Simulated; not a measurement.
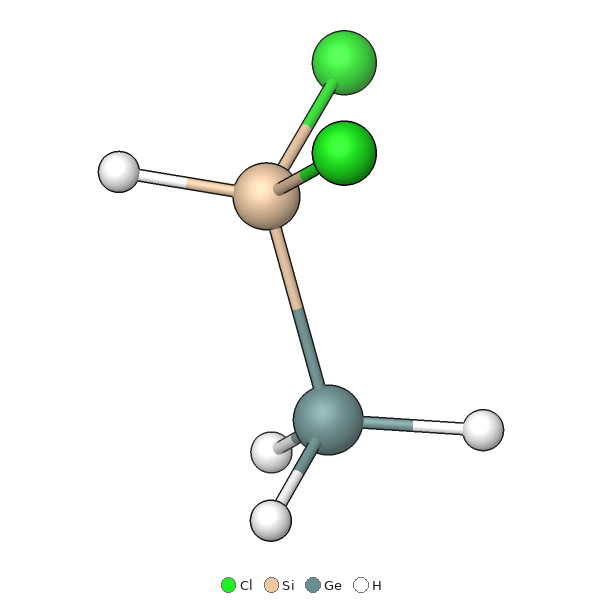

The structure as it stands in the input.

Input:

```yaml
crystal:
  periodic: [false, false, false]
  atoms:
    - {symbol: Cl, position_ang: [1.525166, -1.984432, 0.818375]}
    - {symbol: Si, position_ang: [1.094980, -0.039675, 0.326058]}
    - {symbol: Cl, position_ang: [2.242578, 0.517010, -1.281073]}
    - {symbol: Ge, position_ang: [-1.201931, 0.135106, -0.252902]}
    - {symbol: H, position_ang: [1.509205, 0.802434, 1.470983]}
    - {symbol: H, position_ang: [-1.526794, 1.586463, -0.635409]}
    - {symbol: H, position_ang: [-1.482189, -0.788817, -1.444893]}
    - {symbol: H, position_ang: [-2.068816, -0.285189, 0.942960]}
basis:
  gaussian: {orbitals: "6-31G*"}
hamiltonian: {xc: {name: r2SCAN}}
md: {timestep: 0.5 fs, n_steps: 30, ensemble: nvt_nose_hoover, temperature: 1500, initial_velocities: maxwell_boltzmann, seed: 663}
```

Command:

```sh
dft run in.yaml --threads 4 --pin off --events-out ev --progress --plain --max-ram 10444MiB
```

Result (its end):

```
mean field -89496.71240388 eV, -3288.9435177923 hartree, gradient 1.2e-5 eV, S^2 0.000000; 1 other end points of the search recorded, 0 dependent functions left out
the calculation of the forces begins
reference -89496.71241616 eV, -3288.9435182436 hartree; 42, 42 occupied and 58, 58 virtual orbitals, 1199 factors
md step    30: t =    15.00 fs  T =   914.0 K  F+E_penalty+E_count = -89496.71240388 eV  E_kin = 0.708885 eV  conserved = -89496.00747614 eV  (26 SCF iters)
Total energy: -89496.71241616 eV, -3288.9435182436 hartree
Atom 0 at     1.487811    -1.955771     0.768672 Å, force     0.024494    -0.301290    -0.073493 eV/Å
Atom 1 at     1.139787     0.010852     0.257248 Å, force    -2.130274    -0.684163     1.240339 eV/Å
Atom 2 at     2.330888     0.494991    -1.244218 Å, force     0.977593     0.643753    -1.078230 eV/Å
Atom 3 at    -1.236313     0.121676    -0.218757 Å, force     0.548386    -1.167418    -0.866120 eV/Å
Atom 4 at     1.306353     0.655385     1.554181 Å, force     0.617781     0.650251     0.194981 eV/Å
Atom 5 at    -1.885845     1.081554    -1.162783 Å, force     0.036953     1.005856    -0.387113 eV/Å
Atom 6 at    -1.389256    -1.149876    -1.125444 Å, force    -0.068033     0.020769     0.480932 eV/Å
Atom 7 at    -2.162919     0.054148     0.976467 Å, force    -0.006899    -0.167758     0.488704 eV/Å
Dipole moment:    -0.103363     0.335072     0.066375 e Å
```

The calculation finished and met its thresholds.

Cost: the run behind this (8 atoms in its input) took 59 s (wall time) on 4 threads of Intel Xeon at 2.8 GHz. The host was shared, so the time is rough. The program was a development build.
